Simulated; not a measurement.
# Bands of honeycomb SnS bilayer along high-symmetry lines

Honeycomb SnS bilayer, a = 3.625 Å in the plane. The bands below were calculated with the PBE functional and spin–orbit coupling (a plane-wave cutoff of 420 eV and 12 × 12 × 1 k-points). Zero is the top of the valence band.

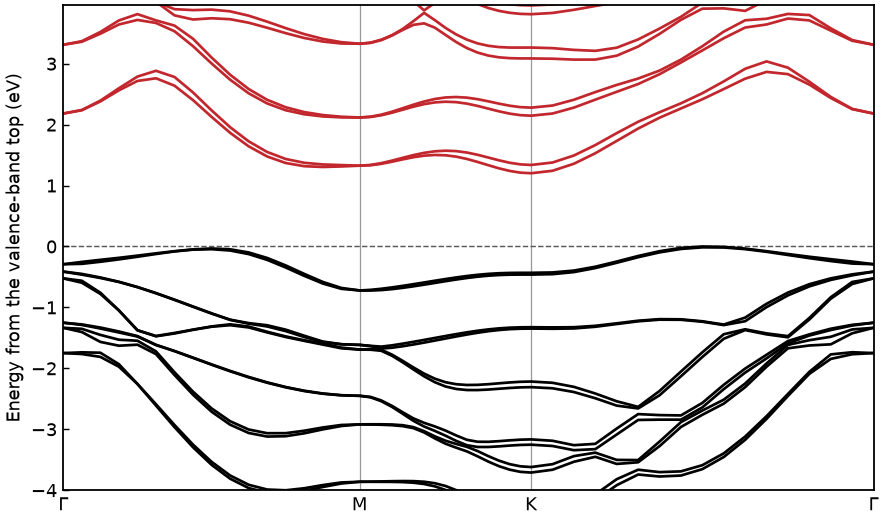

**Where on the path is the highest filled state?** Between K and Γ (about 50 % of the way from K).

**Where is the bottom of the conduction band?** At K.

**Is the gap on this path direct, and how large is it?** Indirect, 1.20 eV; the smallest vertical gap is 1.63 eV.

Gaps from PBE tend to fall short of measured ones, often by a third or more.

Cost of the run (SCF and bands, PBE, spin-orbit, SnS, 4 atoms, k-mesh 12×12×1, cutoff 420 eV): 47 s of wall time on 4 threads of Arm Neoverse V2, shared host.
